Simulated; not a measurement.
# Au-Os stack of (100) layers: lattice stability ahead of a resistivity run, part 2 of 3

The plan: relax Au-Os stack of (100) layers, check its phonons, and, if the lattice is stable, compute its Eliashberg function and ρ(T).

DFT PBE, scalar-relativistic, plane waves, PAW; PAW set soft_1.

So far: The structure; Rough relaxation.

**3. Relaxation**

Lattice constant and positions set the bands and the force constants, so the cell is relaxed first.

Input file input.yaml:

```yaml
crystal:
  lattice:
    - [2.5922392099, 0.0, 0.0]
    - [0.0, 2.5922392099, 0.0]
    - [0.0, 0.0, 27.6317587693]
  atoms:
    - { symbol: Au, position: [0.0, 0.0, 0.1920944014] }
    - { symbol: Os, position: [0.5, 0.5, 0.2753344043] }
  periodic: [true, true, false]
kpoints:
  mp_grid: { grid: [12, 12, 1] }
hamiltonian:
  xc: pbe
  pseudopotentials: { kind: paw, paw: { folder: soft_1 } }
scf:
  occupations: { method: gaussian, width: 0.1 }
output:
  forces: true
  stress: true
  eigenvalues: true
  write_density: true
  write_potential: true
  elf: true
  volumetric_format: npy
relax:
  adjacent_minimum: "off"
  f_tol: 0.005
  max_steps: 80
  cell: { stress_2d_tol: 0.02 }
```

Run with:

```
> dft run input.yaml --threads 8 --pin off --max-ram 20480MiB --backend cpu --events-out ev --progress --plain --runs-dir out
```

Numbers of over 12 decimals in the logs are rounded to 6 here.

The program printed:

```text
[the first part of the log is left out]
  E_hartree    = 45976.924592
  E_xc         = -446.192854
  E_vxc        = -503.632011  (∫ρ·V_xc dr)
  E_paw        = -18778.871800  (= ΣΔE_a)
  E_vpaw       = -646.043477  (= ΣTr[D̂ρ^β])
  E_aug_tail   = 0.002124  (compensation charges beyond the density's cutoff)
  E_ewald      = 40778.514031
  E_smearing   = -0.019212  (= −TS)
  E_closure    = -0.000000  (closes the sum)
  Σ components = -24534.144771   (vs F -24534.144771, Δ=0.00e0)
--- Forces (eV/Å), atoms counted from 1 ---
  atom   1  Au    -0.00000000    -0.00000000     0.00004026
  atom   2  Os     0.00000000     0.00000000    -0.00004087
  max |Σ_I F_I| component: 6.09e-7 eV/Å
--- 2D stress c σ (N/m, compression-positive) ---
       -0.000816      -0.000000      -0.000000
       -0.000000      -0.000816      -0.000000
       -0.000000      -0.000000      -0.000000
  P = ½ c Tr σ = -0.0008 N/m
--- Band table (eV; the first three rows and the last of 28) ---
[...]
--- Relaxed structure (5 steps of the walk, 4 accepted, 1 SCFs on fresh bases) ---
[...]
cell:  # Å, volume = 186.2978 Å³
    - [2.596567, 0.0, 0]
    - [0.0, 2.596567, 0.0]
    - [0, 0.0, 27.6317587693]
  atoms:
    - { symbol: Au, position: [0, 0.0, 0.192451] }
    - { symbol: Os, position: [0.5, 0.5, 0.274977] }
```

The job ended after 15 s (8 threads of Arm Neoverse V2, shared host; peak memory 0.61 GiB).

Relaxation path:

```
step  energy less that of the first step (eV)  largest force component (eV/Å)  volume (Å³)
   1                                   0.0000                          0.0575       185.68
   2                                   0.0004                          0.0958       186.16
   3                                  -0.0005                          0.0134       186.56
   4                                  -0.0006                          0.0055       186.27
   5                                  -0.0006                          0.0000       186.30
   6                                  -0.0007                          0.0000       186.30
```

The log counts 1 steps on a newly chosen plane-wave basis, not all of them marked here; energy and pressure can jump at such steps. Relaxation step 2 was tried and not accepted.

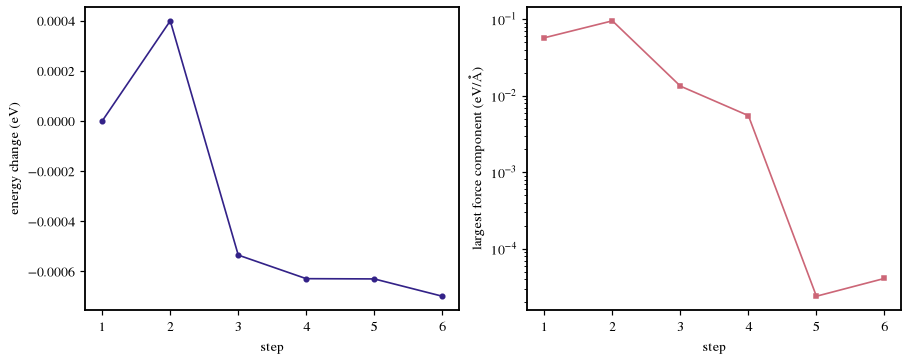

Energy and largest force along the relaxation.

```
cell as run  before  after  change
      a (Å)   2.592  2.597  +0.2 %
      b (Å)   2.592  2.597  +0.2 %
```

The relaxed structure:

```cif
data_structure
_symmetry_space_group_name_H-M 'P 1'
_symmetry_Int_Tables_number 1
_cell_length_a 2.5966
_cell_length_b 2.5966
_cell_length_c 27.6318
_cell_angle_alpha 90.000
_cell_angle_beta 90.000
_cell_angle_gamma 90.000
_cell_volume 186.30
loop_
_atom_site_label
_atom_site_type_symbol
_atom_site_fract_x
_atom_site_fract_y
_atom_site_fract_z
_atom_site_occupancy
Au1 Au 0.00000 0.00000 0.19245 1
Os2 Os 0.50000 0.50000 0.27498 1
```

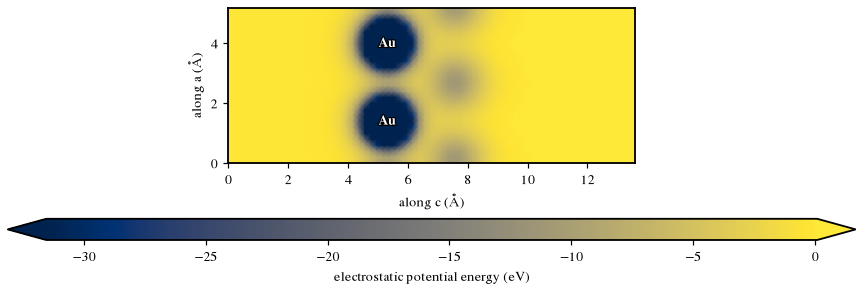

Electrostatic potential energy in the ca plane at fractional y = 0.000, with atoms of Au within 0.2 Å of it. With pseudopotentials it is smooth inside the atoms' cores, unlike the true potential. The map starts off the cell's origin, so that atoms lie inside it. The far vacuum is left out of the map.

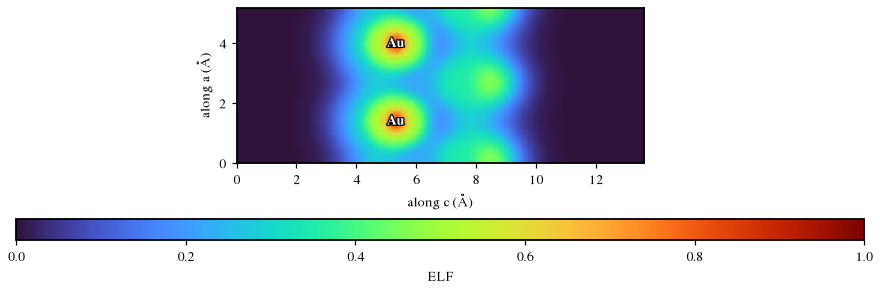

ELF in the ca plane at fractional y = 0.000, with atoms of Au within 0.2 Å of it. It is the smooth field of the valence electrons, not physical close to the nuclei. The map starts off the cell's origin, so that atoms lie inside it. The far vacuum is left out of the map.

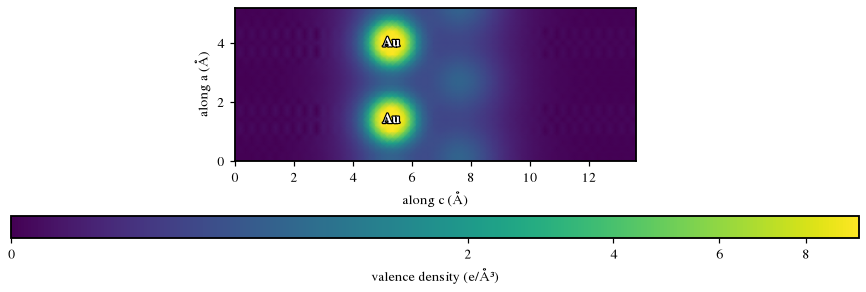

Valence density in the ca plane at fractional y = 0.000, with atoms of Au within 0.2 Å of it. It is the smooth field of the valence electrons, not physical close to the nuclei. The map starts off the cell's origin, so that atoms lie inside it. The colour scale is stretched toward low values. The far vacuum is left out of the map.

The relaxation ends with a largest force component of 4.1e-5 eV/Å.

**4. Tight relaxation**

No force is left; the cell is relaxed once more with another smearing and tight thresholds.

input.yaml, the sections that differ from step 3:

```yaml
crystal:
  lattice:
    - [2.5965671562, 0.0, 0.0]
    - [0.0, 2.5965671562, 0.0]
    - [0.0, 0.0, 27.6317587693]
  atoms:
    - { symbol: Au, position: [0.0, 0.0, 0.1924514159] }
    - { symbol: Os, position: [0.5, 0.5, 0.2749773898] }
  periodic: [true, true, false]
scf:
  occupations: { method: methfessel_paxton, width: 0.2 }
relax:
  adjacent_minimum: "off"
  f_tol: 0.001
  max_steps: 60
  cell: { stress_2d_tol: 0.002 }
# kpoints, hamiltonian, output: as in step 3
```

The program printed:

```text
[the first part of the log is left out]
  E_hartree    = 45976.294097
  E_xc         = -446.196816
  E_vxc        = -503.637242  (∫ρ·V_xc dr)
  E_paw        = -18778.880661  (= ΣΔE_a)
  E_vpaw       = -646.057575  (= ΣTr[D̂ρ^β])
  E_aug_tail   = 0.002125  (compensation charges beyond the density's cutoff)
  E_ewald      = 40777.676696
  E_smearing   = -0.008963  (= −TS)
  E_closure    = -0.000000  (closes the sum)
  Σ components = -24534.139478   (vs F -24534.139478, Δ=0.00e0)
--- Forces (eV/Å), atoms counted from 1 ---
  atom   1  Au     0.00000000     0.00000000     0.00001379
  atom   2  Os    -0.00000000     0.00000000    -0.00001382
  max |Σ_I F_I| component: 3.31e-8 eV/Å
--- 2D stress c σ (N/m, compression-positive) ---
       -0.001893       0.000000       0.000000
        0.000000      -0.001893       0.000000
        0.000000       0.000000      -0.000000
  P = ½ c Tr σ = -0.0019 N/m
--- Band table (eV; the first three rows and the last of 28) ---
[...]
--- Relaxed structure (3 steps of the walk, 2 accepted, 1 SCFs on fresh bases) ---
[...]
cell:  # Å, volume = 186.3143 Å³
    - [2.596682, 0.0, 0]
    - [0.0, 2.596682, 0.0]
    - [0, 0.0, 27.6317587693]
  atoms:
    - { symbol: Au, position: [0, 0.0, 0.192465] }
    - { symbol: Os, position: [0.5, 0.5, 0.274964] }
```

Wall time 10 s (8 threads); peak memory 0.61 GiB.

Little changed from the start: no atom moved by 0.005 Å and no cell edge by 0.1 %.

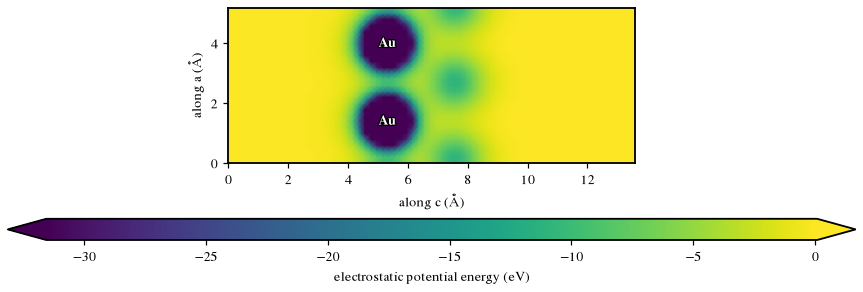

Electrostatic potential energy in the ca plane at fractional y = 0.000, with atoms of Au within 0.2 Å of it. With pseudopotentials it is smooth inside the atoms' cores, unlike the true potential. The map starts off the cell's origin, so that atoms lie inside it. The far vacuum is left out of the map.

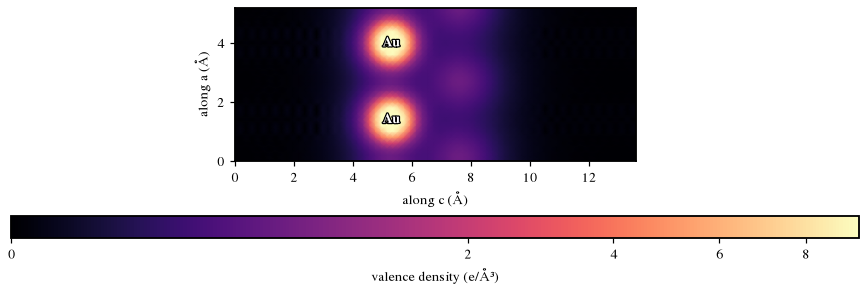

Valence density in the ca plane at fractional y = 0.000, with atoms of Au within 0.2 Å of it. It is the smooth field of the valence electrons, not physical close to the nuclei. The map starts off the cell's origin, so that atoms lie inside it. The colour scale is stretched toward low values. The far vacuum is left out of the map.

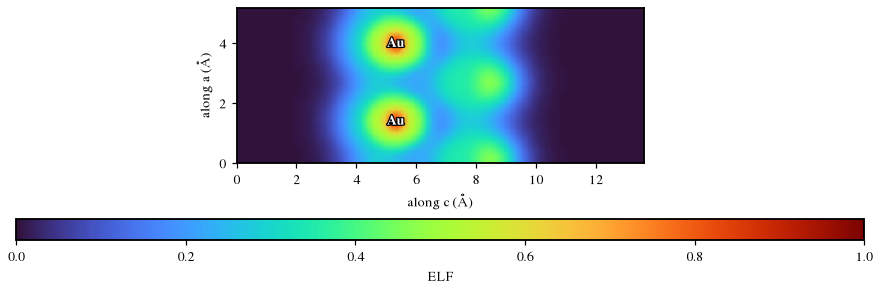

ELF in the ca plane at fractional y = 0.000, with atoms of Au within 0.2 Å of it. It is the smooth field of the valence electrons, not physical close to the nuclei. The map starts off the cell's origin, so that atoms lie inside it. The far vacuum is left out of the map.

**5. Phonons by linear response: q 2×2×1, k 6×6×1**

Couplings are defined for a stable lattice alone, so phonons come first.

input.yaml, the sections that differ from step 4:

```yaml
crystal:
  lattice:
    - [2.5966820595, 0.0, 0.0]
    - [0.0, 2.5966820595, 0.0]
    - [0.0, 0.0, 27.6317587693]
  atoms:
    - { symbol: Au, position: [0.0, 0.0, 0.1924652506] }
    - { symbol: Os, position: [0.5, 0.5, 0.2749635551] }
  periodic: [true, true, false]
kpoints:
  mp_grid: { grid: [6, 6, 1] }
output:
  eigenvalues: true
phonons:
  method: dfpt
  qmesh: [2, 2, 1]
  temperatures: { t_max: 1000, t_step: 50 }
  qpath:
    path: [[0.0, 0.0, 0.0], [0.0, 0.5, 0.0], [0.5, 0.5, 0.0], [0.0, 0.0, 0.0]]
    npoints: 10
# hamiltonian, scf: as in step 4
# relax: removed
```

The program printed:

```text
[...]
Crystal: 2 atoms, lattice volume = 186.314 Å³
Basis set: ecut = 420 eV, 3665 PW (Γ), exchange–correlation on 36×36×384 points (8 copies of the dense FFT grid, shifted against one another)
Bands: 22, of which v1, the nominal top of the filled ones, is band 18 counted from 1 (17 counted from 0)
Symmetry: 8 space group operations
k-points: 10 of 36
[...]
SCF iter   1: F=—  HF=-24535.354027 eV  |F-HF|=—  |Δ(HF+E_count)|=         —  Δρ=5.76e-2  dr2=3.56e1  ethr=3.10e-3  ⟨swp⟩=12.1  Hψ=1777  notcnv=0
[...]
SCF iter  19: F=-24533.964502 eV  HF=-24533.964502 eV  |F-HF|=2.91e-11  |Δ(HF+E_count)|=  3.86e-10  S|Δr|=    0.00e0  Δρ=1.98e-8  dr2=7.24e-13  ethr=1.00e-12  ⟨swp⟩=16.2  Hψ=2045  notcnv=0
SCF 1 converged in 19 iterations: F = -24533.964502 eV  dr2 = 7.24e-13
[...]
phonons: the bands overlap, so this run is a metal and interpolates without the dipole-dipole term. If the crystal is really an insulator or semiconductor, its LO-TO splitting is missing
NSCF: frozen V_eff on 10 k-points
WARN: eigensolver did not converge (k=0): 1 band(s) unlocked after 2 eigensolves, warm-restarted (20 sweeps on the last) at ethr=1.65e-12 eV (storage-precision floor; scheduled 1.00e-12 eV) (lowest unlocked band 21, counted from 0; max residual 6.14e-5 eV among the unlocked bands, 6.14e-5 eV over every band; other slots of this pass that fall short are told together in one closing line; warning suppressed until the next SCF loop or pass starts)
WARN: eigensolver did not converge in 5 slots of this pass, the one above among them; of largest residual over every band (k=2): 1 band(s) unlocked (lowest unlocked band 21, counted from 0; max residual 1.30e-4 eV among the unlocked bands, 1.30e-4 eV over every band); of lowest unlocked band (k=0): band 21
[...]
DFPT response loops at q = (0, 0, 0) (fractional): preconditioner auto → none (partly filled bands, converged f_vac=0.764); β = 0.50; Broyden in place of MSR1
[...]
SCF converged after 19 iterations
Stability not checked: this state was not tested for a lower state beside it, because cold or Methfessel-Paxton smearing, or corrected tetrahedra, fill the levels in a way that the test cannot read (fill_not_monotonic; see scf.lower_state_search)
Free energy (F): -24533.964502 eV
[...]
Internal energy: -24533.946721 eV  (E = F + TS)
E sigma→0 (E₀):  -24533.960057 eV
Entropy (-TS):   -0.017781 eV (-8.890 meV/atom)
Fermi energy:    -5.466703 eV
[...]
--- Band table (eV; the first three rows and the last of 10) ---
  k-point 0: bands = [... 14 lower, -8.2167, -7.1500, -7.0304, -4.9347, -4.5683, -4.5683, -3.2656, -0.4364]
  k-point 1: bands = [... 14 lower, -8.1359, -7.5782, -6.7765, -6.0422, -4.4661, -4.1190, -2.7105, 0.1456]
  k-point 2: bands = [... 14 lower, -7.9666, -7.7151, -6.3518, -5.4738, -4.9564, -4.2911, -0.4429, 1.5356]
  k-point 9: bands = [... 14 lower, -7.4985, -5.5267, -5.1509, -1.0802, -0.3360, -0.3360, 3.3133, 3.5413]
--- Phonons (Γ-DFPT): 4 representative perturbations + reference (Σ response iterations 23) ---
  ASR residual: 5.194e-5 → 0.000e0 eV/Å²; symmetrization residual: 3.542e-5 eV/Å²
  ASR residual per site (eV/Å²): 4.43e-5 5.19e-5
  Γ frequencies (cm⁻¹): 0.00 0.00 0.00 57.33 57.33 107.52
--- Phonons (arbitrary-q DFPT): 3 irreducible q on the 2×2×1 mesh ---
  q = [0.0000, 0.0000, 0.0000] (star 1, of the zone-centre solve; hermiticity 1.72e-5, symmetrization 1.71e-11): -0.00 -0.00 0.00 57.33 57.33 107.52
  q = [0.0000, -0.5000, 0.0000] (star 2, 6 solved perturbations on 16 of 36 k-point pairs; hermiticity 5.01e-6, symmetrization 2.38e-10): -226.71 -150.43 -122.04 -25.74 64.67 222.26
  q = [-0.5000, -0.5000, 0.0000] (star 1, 4 solved perturbations in 52 linear systems a pass and spin channel, the states on 16 of 36 k-point pairs; hermiticity 6.26e-7, symmetrization 2.62e-10): -269.54 -192.59 -192.59 29.10 211.52 211.52
  sum rule: each row above includes the acoustic sum rule's correction from the zone centre's row sums; it moved no ω² by more than (0.27 cm⁻¹)²
  mesh force constants: q→R imaginary residual 2.54e-18; ASR residual 5.194e-5 → 0.000e0 eV/Å²; symmetrization residual 7.105e-15 eV/Å²
  interpolated dispersion: 31 rows × 6 modes
  density of states and harmonic sums: on the 24×24×1 q-mesh, interpolated from the force constants of a 2×2×1 supercell (no non-analytic term)
  largest difference from the sums on the solved wave vectors: F 8.96e-2 eV, S 1.31e-4 and C_V 4.19e-5 eV/K
  zero-point energy: 0.021340 eV/cell   skipped modes (ω ≤ 0): 276, of them read as no rigid motion or as one in doubt: 273 (3.012e0 modes/cell left out, lowest -269.54 cm⁻¹)   left out of the sums: 5.03e-1 of the cell's modes: C_V's classical limit lies that fraction below 3 k_B per atom; for a crystal, a wire or a layer, F and S can be off by more, and a phonons.interpolated_qmesh denser along its periods is the remedy for the sampling
```

Run time: 19 s. Hardware: 8 threads; peak memory 0.81 GiB; 2.1 min of CPU time.

This step gave:

```yaml
share_of_imaginary_modes_in_the_plain_interpolation_between_solved_wavevectors: 0.5034
highest_frequency_solved_or_plainly_interpolated: 222.3 cm⁻¹
```

Solved on the 2×2×1 mesh alone; all other wavevectors are interpolated. Phonon branches along the path, in cm⁻¹:

```
point  branch 1  branch 2  branch 3  branch 4  branch 5  branch 6
    Γ         0         0         0        57        57       108
    X      -227      -150      -122       -26        65       222
    M      -270      -193      -193        29       212       212
    Γ         0         0         0        57        57       108
```

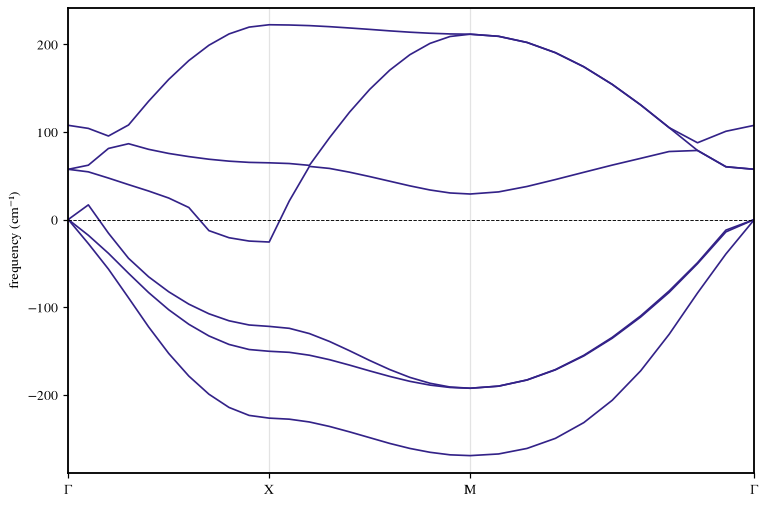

Phonon branches along the path.

Lowest modes at the softest wavevector of the mesh. Modes at q = (0.500, 0.500, 0.000), with each element's share of the kinetic energy (negative means imaginary):

```
mode  frequency (cm⁻¹)  Au %  Os %
   1            -269.5     0   100
   2            -192.6     0   100
   3            -192.6     0   100
   4              29.1   100     0
   5             211.5   100     0
   6             211.5   100     0
```

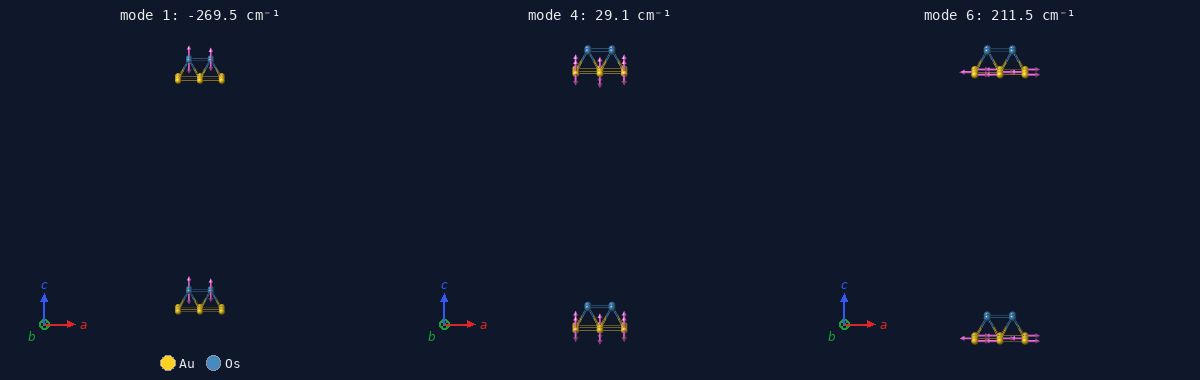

Displacement patterns of modes 1, 4 and 6 at q = (0.500, 0.500, 0.000); arrows are exaggerated. 2×2×2 cells are drawn. Some periodic images of atoms are drawn too.

Among the solved wavevectors the lowest mode, translations apart, is -270 cm⁻¹, imaginary.

(Continued in part 3 of 3.)

[Logs are printed without paths, hosts, clocks, repeated set-up lines and the standing remarks that a program may print on its own settings, such as how far it seeks lower states.]

[Hosts, paths, dates, database ids (printed as entryN), source tags and the programs' standing remarks are cut or masked in the printed files.]
